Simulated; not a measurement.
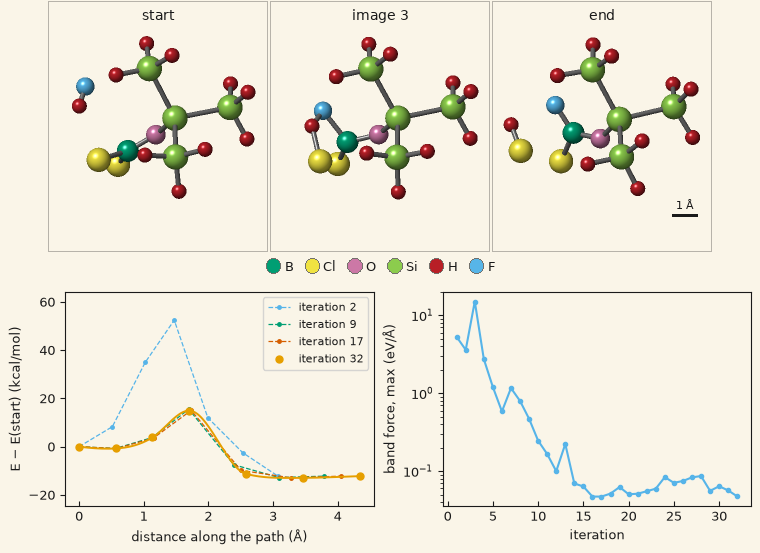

A search for the minimum-energy path of BSi₄H₁₀OCl₂F, made up of BSi4H9OCl2 and HF by the nudged elastic band. Images are numbered from 0 (start) to 6 (end). The plot follows the band through its iterations. The picture is a ball-and-stick view, seen at a tilt.

These are results of RKS PBE0-D4/def2-SVP, not measurements. Set-up: 5 movable images; climbing image.

### How did the profile develop, and is the result final?

The run is converged, with reservations. The band converged in 32 iterations. The largest component of the band force went from 5.3 to 0.047 eV/Å. The climbing image converged on the top of the path. The largest force component is 0.55 eV/Å at the start and 0.55 eV/Å at the end; unless such forces sit on atoms held in place, that end is no minimum, and the barrier measured from it can be far off. The first iteration put the highest image at 91.5 kcal/mol. The energy climbs by 14.9 kcal/mol to image 3 and then falls by 27.2 kcal/mol, so the end point sits at −12.2 kcal/mol. Image 5 lies below both ends, at −12.9 kcal/mol, so an end isn't at the bottom of its valley.

Limits of the set-up: the start holds two separate molecules, 2.4 Å apart at their closest, whose relative position is a soft coordinate.

The run behind this (19 atoms in its input) took 6.3 min of wall time on one NVIDIA H100 GPU, with 4 threads of AMD EPYC 7R13. The command was `dft run in.yaml --threads 4 --pin off --events-out ev --progress --plain --max-ram 46080MiB --backend cuda --devices 0, --max-vram 37GiB`. The host and GPU were shared with other jobs. The program was a development build.
